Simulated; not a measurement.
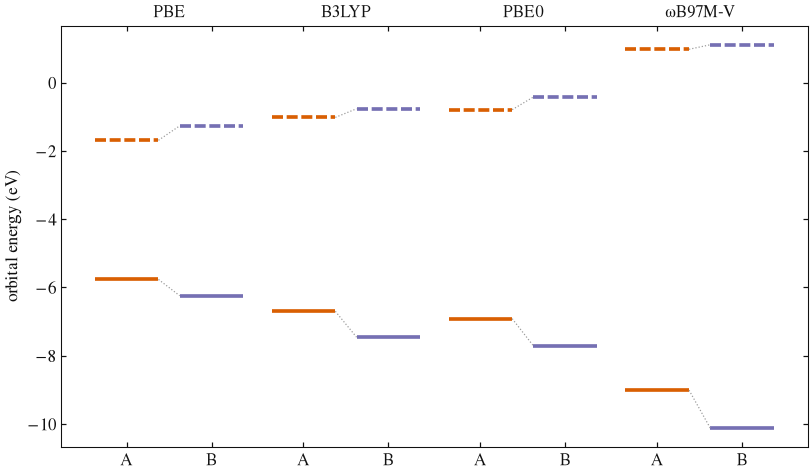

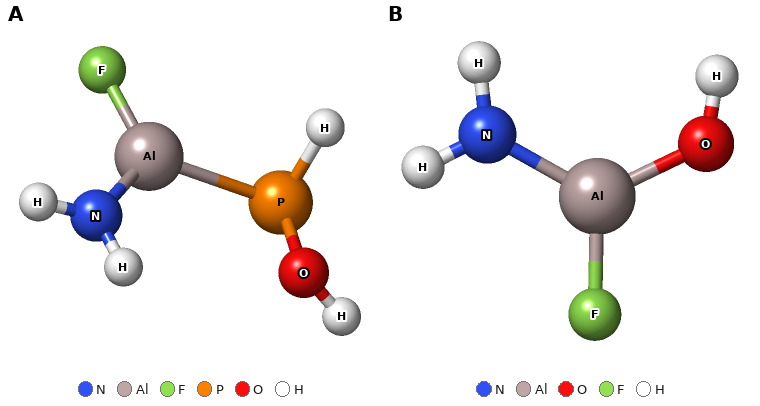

One change: A, AlPNH₄OF (SMILES [NH2][Al]([F])[PH]O, trivalent P–OH tautomer), becomes B, AlNH₃OF (SMILES [NH2][Al]([OH])[F]). PH₂O (bound through P) on Al is replaced by OH. HOMO (solid) and LUMO (dashed) computed in def2-TZVPP at PBE0-D4/def2-TZVP geometries, both minima by their frequencies, gas phase. Empty levels above zero depend strongly on the basis.

> What does the change do to HOMO and LUMO?

PBE: the HOMO falls by 0.48 eV, the LUMO rises by 0.42 eV, and the separation goes from 4.08 to 4.98 eV. B3LYP: the HOMO falls by 0.76 eV, the LUMO rises by 0.25 eV, and the separation goes from 5.68 to 6.69 eV. PBE0: the HOMO falls by 0.80 eV, the LUMO rises by 0.37 eV, and the separation goes from 6.12 to 7.29 eV. ωB97M-V: the HOMO falls by 1.11 eV, the LUMO rises by 0.13 eV, and the separation goes from 9.99 to 11.23 eV.

> Do the functionals agree on the effect?

They agree on the direction for both levels; the HOMO shift lies between −1.11 and −0.48 eV and the LUMO shift between 0.13 and 0.42 eV, while the separations themselves differ by up to 6.3 eV between functionals.

Caveats: one conformer of each flexible molecule.
